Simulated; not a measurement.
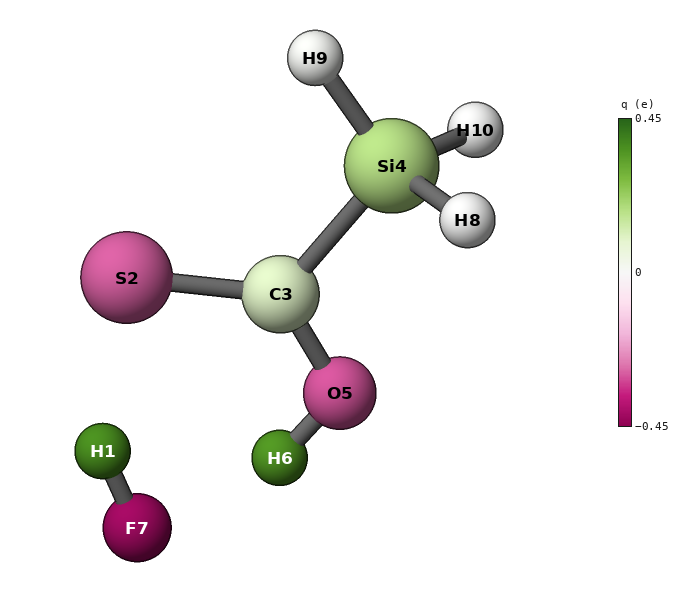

Atoms are coloured by their Mulliken charges. The geometry was computed by an optimisation with PBE0-D4/def2-TZVP. Method: RKS PBE0-D4/def2-TZVP.

List the Mulliken charges.

```
atom  value (e)
  H1       0.36
  S2      −0.29
  C3       0.10
 Si4       0.18
  O5      −0.30
  H6       0.35
  F7      −0.41
  H8       0.00
  H9       0.01
 H10       0.00
```

Mulliken values depend strongly on the basis set and can even reverse the polarity of a bond.

Run time: the PBE0-D4/def2-TZVP run behind this (10 atoms in its input) took 45 s of wall time on 4 threads of Arm Neoverse V1. The host was shared, and the program was a development build.
